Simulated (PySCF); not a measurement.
## Geometry relaxation, with input and output: RbI

RbI, computed with RHF/sbkjc, optimize (PySCF 2.14.0).

Figures and captions count atoms from 1; the log counts them from 0 in places.

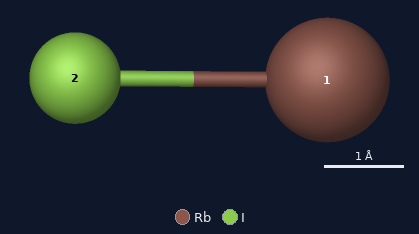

**Figure 1.** The starting structure (ball-and-stick view, seen on its broad side; atoms are numbered from 1 in the order of the input). Sticks mark near contacts. Bond lengths as drawn: I–Rb 3.23 Å.

### Results in brief

```tsv
quantity	value
outcome	converged
SCF energy at the first geometry	−11.445777 hartree
hardware	1 CPU thread, shared host
wall time	1.8 s
```

### Input file
```python
from pyscf import gto, scf
from pyscf.geomopt.geometric_solver import optimize

mol = gto.M(
    atom='Rb 0 0 0; I 0 0 3.228',
    basis='sbkjc',
    ecp={'Rb': 'sbkjc', 'I': 'sbkjc'},
    charge=0,
    spin=0,
    verbose=4,
)
mf = scf.RHF(mol)
mf.kernel()
mol_eq = optimize(mf, maxsteps=30)
print('optimised geometry (angstrom)')
print(mol_eq.tostring('raw'))
print('orbital energies (hartree):', mf.mo_energy[..., max(0, mol.nelec[1]-3):mol.nelec[0]+3].round(4))
```

Launch command:
```bash
OMP_NUM_THREADS=1 python input.py
```

### The program's output
```
PySCF version 2.14.0

[INPUT] verbose = 4
[INPUT] num. atoms = 2
[INPUT] num. electrons = 8
[INPUT] charge = 0
[INPUT] spin (= nelec alpha-beta = 2S) = 0
[INPUT] symmetry False subgroup None
[INPUT] Mole.unit = angstrom
[INPUT] Symbol           X                Y                Z      unit          X                Y                Z       unit  Magmom
[INPUT]  1 Rb     0.000000000000   0.000000000000   0.000000000000 AA    0.000000000000   0.000000000000   0.000000000000 Bohr   0.0
[INPUT]  2 I      0.000000000000   0.000000000000   3.228000000000 AA    0.000000000000   0.000000000000   6.100035930096 Bohr   0.0

nuclear repulsion = 1.14753422442379
number of shells = 8
number of NR pGTOs = 36
number of NR cGTOs = 16
basis = sbkjc
ecp = {'Rb': 'sbkjc', 'I': 'sbkjc'}

******** <class 'pyscf.scf.hf.RHF'> ********
method = RHF
initial guess = minao
damping factor = 0
level_shift factor = 0
DIIS = <class 'pyscf.scf.diis.CDIIS'>
diis_start_cycle = 1
diis_space = 8
diis_damp = 0
SCF conv_tol = 1e-09
SCF conv_tol_grad = None
SCF max_cycles = 50
direct_scf = True
direct_scf_tol = 1e-13
Set gradient conv threshold to 3.16228e-05
Initial guess from minao.
init E= -10.9684534566265
  HOMO = -0.249772594114691  LUMO = -0.0339988157382967  gap/eV = 5.87150
cycle= 1 E= -11.430478181457  delta_E= -0.462  |g|= 0.159  |ddm|= 1.91
  HOMO = -0.232695706505786  LUMO = -0.0205392208467774  gap/eV = 5.77307
cycle= 2 E= -11.4454756377604  delta_E= -0.015  |g|= 0.0212  |ddm|= 0.443
  HOMO = -0.269619082300965  LUMO = -0.020239905419466  gap/eV = 6.78595
cycle= 3 E= -11.4457488925876  delta_E= -0.000273  |g|= 0.00331  |ddm|= 0.056
  HOMO = -0.269911862269428  LUMO = -0.0202107292312891  gap/eV = 6.79471
cycle= 4 E= -11.4457751223602  delta_E= -2.62e-05  |g|= 0.000759  |ddm|= 0.0171
  HOMO = -0.269718328095498  LUMO = -0.0202431041923676  gap/eV = 6.78857
cycle= 5 E= -11.4457765634613  delta_E= -1.44e-06  |g|= 0.000125  |ddm|= 0.00396
  HOMO = -0.269702600156806  LUMO = -0.0202605909417967  gap/eV = 6.78766
cycle= 6 E= -11.4457765915919  delta_E= -2.81e-08  |g|= 1.98e-05  |ddm|= 0.000802
  HOMO = -0.269695031528531  LUMO = -0.0202623908645674  gap/eV = 6.78741
cycle= 7 E= -11.4457765922519  delta_E= -6.6e-10  |g|= 3.09e-06  |ddm|= 0.000108
  HOMO = -0.269694466705756  LUMO = -0.0202626047092762  gap/eV = 6.78739
Extra cycle  E= -11.4457765922614  delta_E= -9.44e-12  |g|= 7.22e-07  |ddm|= 1.15e-05
converged SCF energy = -11.4457765922614
Create scanner for <class 'pyscf.grad.rhf.Gradients'>
Create scanner for <class 'pyscf.scf.hf.RHF'>
input.py

Current date and time:

#|     Arguments passed to driver run_optimizer():      |#
customengine              <pyscf.geomopt.geometric_solver.PySCFEngine object>
logIni                    [file]
maxiter                   30
----------------------------------------------------------
Custom engine selected.
Bonds will be generated from interatomic distances less than 1.20 times sum of covalent radii
6 internal coordinates being used (instead of 6 Cartesians)
Internal coordinate system (atoms numbered from 1):
Distance 1-2
Translation-X 1-2
Translation-Y 1-2
Translation-Z 1-2
Rotation-A 1-2
Rotation-B 1-2
Rotation-C 1-2
<class 'geometric.internal.Distance'> : 1
<class 'geometric.internal.TranslationX'> : 1
<class 'geometric.internal.TranslationY'> : 1
<class 'geometric.internal.TranslationZ'> : 1
<class 'geometric.internal.RotationA'> : 1
<class 'geometric.internal.RotationB'> : 1
<class 'geometric.internal.RotationC'> : 1
> ===== Optimization Info: ====
> Job type: Energy minimization
> Maximum number of optimization cycles: 30
> Initial / maximum trust radius (Angstrom): 0.100 / 0.300
> Convergence Criteria:
> Will converge when all 5 criteria are reached:
>  |Delta-E| < 1.00e-06
>  RMS-Grad  < 3.00e-04
>  Max-Grad  < 4.50e-04
>  RMS-Disp  < 1.20e-03
>  Max-Disp  < 1.80e-03
> === End Optimization Info ===

Geometry optimization cycle 1
Cartesian coordinates (Angstrom)
 Atom        New coordinates             dX        dY        dZ
  Rb   0.000000   0.000000   0.000000    0.000000  0.000000  0.000000
   I   0.000000   0.000000   3.228000    0.000000  0.000000  0.000000

WARN: Mole.unit (angstrom) is changed to Bohr

New geometry
   1 Rb     0.000000000000   0.000000000000   0.000000000000 AA    0.000000000000   0.000000000000   0.000000000000 Bohr
   2 I      0.000000000000   0.000000000000   3.228000000000 AA    0.000000000000   0.000000000000   6.100035930096 Bohr

******** <class 'pyscf.scf.hf.RHF_Scanner'> ********
method = RHF_Scanner
initial guess = minao
damping factor = 0
level_shift factor = 0
DIIS = <class 'pyscf.scf.diis.CDIIS'>
diis_start_cycle = 1
diis_space = 8
diis_damp = 0
SCF conv_tol = 1e-09
SCF conv_tol_grad = None
SCF max_cycles = 50
direct_scf = True
direct_scf_tol = 1e-13
Set gradient conv threshold to 3.16228e-05
init E= -11.4457765922614
  HOMO = -0.269695109073277  LUMO = -0.020262631739098  gap/eV = 6.78740
cycle= 1 E= -11.4457765922623  delta_E= -8.95e-13  |g|= 2.63e-07  |ddm|= 3.04e-06
  HOMO = -0.269695014764531  LUMO = -0.0202626481988827  gap/eV = 6.78740
Extra cycle  E= -11.4457765922624  delta_E= -1.4e-13  |g|= 1.1e-07  |ddm|= 1.01e-06
converged SCF energy = -11.4457765922624

******** <class 'pyscf.grad.rhf.Gradients_Scanner'> for <class 'pyscf.scf.hf.RHF_Scanner'> ********
unit = Eh/Bohr
--------------- RHF_Scanner gradients ---------------
         x                y                z
0 Rb     0.0000000000     0.0000000000    -0.0020263182
1 I    -0.0000000000    -0.0000000000     0.0020263182
----------------------------------------------
cycle 1: E = -11.4457765923  dE = -11.4458  norm(grad) = 0.00286565
Step    0 : Gradient = 2.026e-03/2.026e-03 (rms/max) Energy = -11.4457765923
Hessian Eigenvalues: 2.64531e-02 5.00000e-02 5.00000e-02 ... 5.00000e-02 5.00000e-02 5.00000e-02

Geometry optimization cycle 2
Cartesian coordinates (Angstrom)
 Atom        New coordinates             dX        dY        dZ
  Rb  -0.000000  -0.000000   0.020268   -0.000000 -0.000000  0.020268
   I   0.000000   0.000000   3.207732    0.000000  0.000000 -0.020268
New geometry
   1 Rb    -0.000000000000  -0.000000000000   0.020267625056 AA   -0.000000000000  -0.000000000000   0.038300260552 Bohr
   2 I      0.000000000000   0.000000000000   3.207732374944 AA    0.000000000000   0.000000000000   6.061735669544 Bohr

******** <class 'pyscf.scf.hf.RHF_Scanner'> ********
method = RHF_Scanner
initial guess = minao
damping factor = 0
level_shift factor = 0
DIIS = <class 'pyscf.scf.diis.CDIIS'>
diis_start_cycle = 1
diis_space = 8
diis_damp = 0
SCF conv_tol = 1e-09
SCF conv_tol_grad = None
SCF max_cycles = 50
direct_scf = True
direct_scf_tol = 1e-13
Set gradient conv threshold to 3.16228e-05
init E= -11.4467727500482
  HOMO = -0.27095507780717  LUMO = -0.0193375510284283  gap/eV = 6.84686
cycle= 1 E= -11.4458479930168  delta_E= 0.000925  |g|= 0.00133  |ddm|= 0.022
  HOMO = -0.270867901595862  LUMO = -0.0196377135410866  gap/eV = 6.83632
cycle= 2 E= -11.4458496026403  delta_E= -1.61e-06  |g|= 0.000419  |ddm|= 0.004
  HOMO = -0.270764091427059  LUMO = -0.0196674991332122  gap/eV = 6.83269
cycle= 3 E= -11.4458498734989  delta_E= -2.71e-07  |g|= 9.21e-05  |ddm|= 0.00201
  HOMO = -0.270774239198803  LUMO = -0.0196780370721066  gap/eV = 6.83268
cycle= 4 E= -11.445849891173  delta_E= -1.77e-08  |g|= 1.45e-05  |ddm|= 0.000538
  HOMO = -0.270764444873386  LUMO = -0.0196794685185938  gap/eV = 6.83237
cycle= 5 E= -11.4458498916907  delta_E= -5.18e-10  |g|= 3.63e-06  |ddm|= 6.72e-05
  HOMO = -0.270765017244342  LUMO = -0.0196795903517121  gap/eV = 6.83238
Extra cycle  E= -11.445849891723  delta_E= -3.23e-11  |g|= 1.5e-06  |ddm|= 1.33e-05
converged SCF energy = -11.445849891723

******** <class 'pyscf.grad.rhf.Gradients_Scanner'> for <class 'pyscf.scf.hf.RHF_Scanner'> ********
unit = Eh/Bohr
--------------- RHF_Scanner gradients ---------------
         x                y                z
0 Rb    -0.0000000000    -0.0000000000     0.0001631412
1 I     0.0000000000     0.0000000000    -0.0001631412
----------------------------------------------
cycle 2: E = -11.4458498917  dE = -7.32995e-05  norm(grad) = 0.000230717
Step    1 : Displace = 2.027e-02/2.027e-02 (rms/max) Trust = 1.000e-01 (=) Grad = 1.631e-04/1.631e-04 (rms/max) E (change) = -11.4458498917 (-7.330e-05) Quality = 0.944
Hessian Eigenvalues: 2.85828e-02 5.00000e-02 5.00000e-02 ... 5.00000e-02 5.00000e-02 5.00000e-02

Geometry optimization cycle 3
Cartesian coordinates (Angstrom)
 Atom        New coordinates             dX        dY        dZ
  Rb  -0.000000  -0.000000   0.018757    0.000000  0.000000 -0.001510
   I   0.000000   0.000000   3.209243   -0.000000 -0.000000  0.001510
New geometry
   1 Rb    -0.000000000000  -0.000000000000   0.018757441667 AA   -0.000000000000  -0.000000000000   0.035446427549 Bohr
   2 I      0.000000000000   0.000000000000   3.209242558333 AA    0.000000000000   0.000000000000   6.064589502547 Bohr

******** <class 'pyscf.scf.hf.RHF_Scanner'> ********
method = RHF_Scanner
initial guess = minao
damping factor = 0
level_shift factor = 0
DIIS = <class 'pyscf.scf.diis.CDIIS'>
diis_start_cycle = 1
diis_space = 8
diis_damp = 0
SCF conv_tol = 1e-09
SCF conv_tol_grad = None
SCF max_cycles = 50
direct_scf = True
direct_scf_tol = 1e-13
Set gradient conv threshold to 3.16228e-05
init E= -11.4457784307267
  HOMO = -0.270669438345112  LUMO = -0.0197485962225632  gap/eV = 6.82790
cycle= 1 E= -11.4458503151256  delta_E= -7.19e-05  |g|= 0.000101  |ddm|= 0.00168
  HOMO = -0.270676975399073  LUMO = -0.0197261928167397  gap/eV = 6.82872
cycle= 2 E= -11.4458503242912  delta_E= -9.17e-09  |g|= 3.16e-05  |ddm|= 0.000301
  HOMO = -0.270684643131476  LUMO = -0.0197239574631469  gap/eV = 6.82899
cycle= 3 E= -11.445850325812  delta_E= -1.52e-09  |g|= 6.89e-06  |ddm|= 0.00015
  HOMO = -0.270683943857582  LUMO = -0.019723165716895  gap/eV = 6.82899
cycle= 4 E= -11.4458503259102  delta_E= -9.82e-11  |g|= 1.08e-06  |ddm|= 4.02e-05
  HOMO = -0.270684614631985  LUMO = -0.0197230962186169  gap/eV = 6.82901
Extra cycle  E= -11.4458503259127  delta_E= -2.51e-12  |g|= 4.61e-07  |ddm|= 3.6e-06
converged SCF energy = -11.4458503259127

******** <class 'pyscf.grad.rhf.Gradients_Scanner'> for <class 'pyscf.scf.hf.RHF_Scanner'> ********
unit = Eh/Bohr
--------------- RHF_Scanner gradients ---------------
         x                y                z
0 Rb     0.0000000000     0.0000000000    -0.0000106951
1 I    -0.0000000000    -0.0000000000     0.0000106951
----------------------------------------------
cycle 3: E = -11.4458503259  dE = -4.3419e-07  norm(grad) = 1.51251e-05
Step    2 : Displace = 1.510e-03/1.510e-03 (rms/max) Trust = 1.414e-01 (+) Grad = 1.070e-05/1.070e-05 (rms/max) E (change) = -11.4458503259 (-4.342e-07) Quality = 0.933
Hessian Eigenvalues: 3.04566e-02 5.00000e-02 5.00000e-02 ... 5.00000e-02 5.00000e-02 5.00000e-02

Geometry optimization cycle 4
Cartesian coordinates (Angstrom)
 Atom        New coordinates             dX        dY        dZ
  Rb  -0.000000  -0.000000   0.018850   -0.000000 -0.000000  0.000093
   I   0.000000   0.000000   3.209150    0.000000  0.000000 -0.000093
New geometry
   1 Rb    -0.000000000000  -0.000000000000   0.018850353926 AA   -0.000000000000  -0.000000000000   0.035622006272 Bohr
   2 I      0.000000000000   0.000000000000   3.209149646074 AA    0.000000000000   0.000000000000   6.064413923824 Bohr

******** <class 'pyscf.scf.hf.RHF_Scanner'> ********
method = RHF_Scanner
initial guess = minao
damping factor = 0
level_shift factor = 0
DIIS = <class 'pyscf.scf.diis.CDIIS'>
diis_start_cycle = 1
diis_space = 8
diis_damp = 0
SCF conv_tol = 1e-09
SCF conv_tol_grad = None
SCF max_cycles = 50
direct_scf = True
direct_scf_tol = 1e-13
Set gradient conv threshold to 3.16228e-05
init E= -11.4458547367447
  HOMO = -0.270690454975514  LUMO = -0.0197188252420052  gap/eV = 6.82929
cycle= 1 E= -11.4458503277534  delta_E= 4.41e-06  |g|= 6.13e-06  |ddm|= 0.000103
  HOMO = -0.270690026057821  LUMO = -0.0197201914784531  gap/eV = 6.82924
cycle= 2 E= -11.4458503277864  delta_E= -3.3e-11  |g|= 1.88e-06  |ddm|= 1.82e-05
  HOMO = -0.270689678398084  LUMO = -0.0197202894985476  gap/eV = 6.82922
Extra cycle  E= -11.4458503277911  delta_E= -4.63e-12  |g|= 7.44e-07  |ddm|= 6.75e-06
converged SCF energy = -11.4458503277911

******** <class 'pyscf.grad.rhf.Gradients_Scanner'> for <class 'pyscf.scf.hf.RHF_Scanner'> ********
unit = Eh/Bohr
--------------- RHF_Scanner gradients ---------------
         x                y                z
0 Rb     0.0000000000    -0.0000000000     0.0000000535
1 I    -0.0000000000     0.0000000000    -0.0000000535
----------------------------------------------
cycle 4: E = -11.4458503278  dE = -1.87835e-09  norm(grad) = 7.57122e-08
```

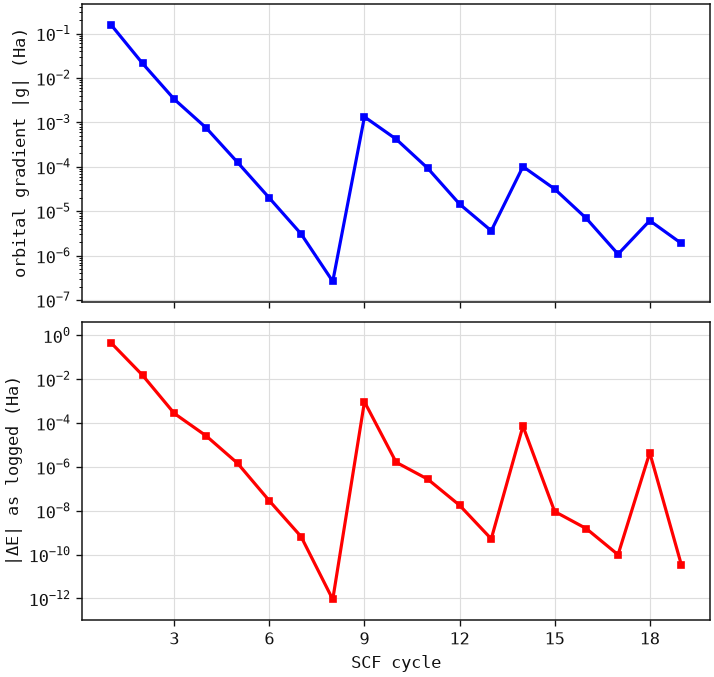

**Figure 2.** Convergence of the self-consistent field: orbital gradient |g| and size of the energy change against the SCF cycle. All cycles printed in the log are drawn one after another.

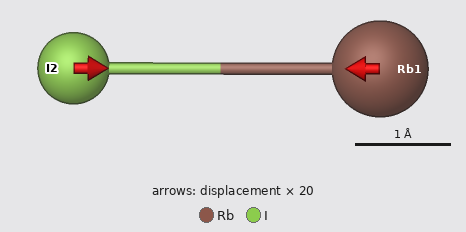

**Figure 3.** The starting structure with the displacements as red arrows, magnified 20 times (ball-and-stick view, seen at a tilt). The two geometries are laid on each other by the best rigid fit. The largest moves after the best rigid fit, 0.019 Å, are those of Rb1 and I2. By element the largest moves are I 0.019 Å, Rb 0.019 Å. Distances before and after: Rb1–I2 3.228 → 3.190 Å. (Atoms are counted from 1 in the order of the input.)

```
Step    3 : Displace = 9.291e-05/9.291e-05 (rms/max) Trust = 2.000e-01 (+) Grad = 5.354e-08/5.354e-08 (rms/max) E (change) = -11.4458503278 (-1.878e-09) Quality = 1.000
Hessian Eigenvalues: 3.04566e-02 5.00000e-02 5.00000e-02 ... 5.00000e-02 5.00000e-02 5.00000e-02
Converged! =D

    #| If this code has benefited your research, please support us by citing: |#
    #| Wang, L.-P.; Song, C.C. (2016) "Geometry optimization made simple with |#
    #| translation and rotation coordinates", J. Chem, Phys. 144, 214108.     |#
    #|                                     |#
optimised geometry (angstrom)
Rb         -0.00000000       -0.00000000        0.01885035
I           0.00000000        0.00000000        3.20914965
orbital energies (hartree): [-0.2812 -0.2697 -0.2697 -0.0203  0.0189  0.0189]
```

Hardware used: one thread of Arm Neoverse V1. The machine was shared with other jobs.
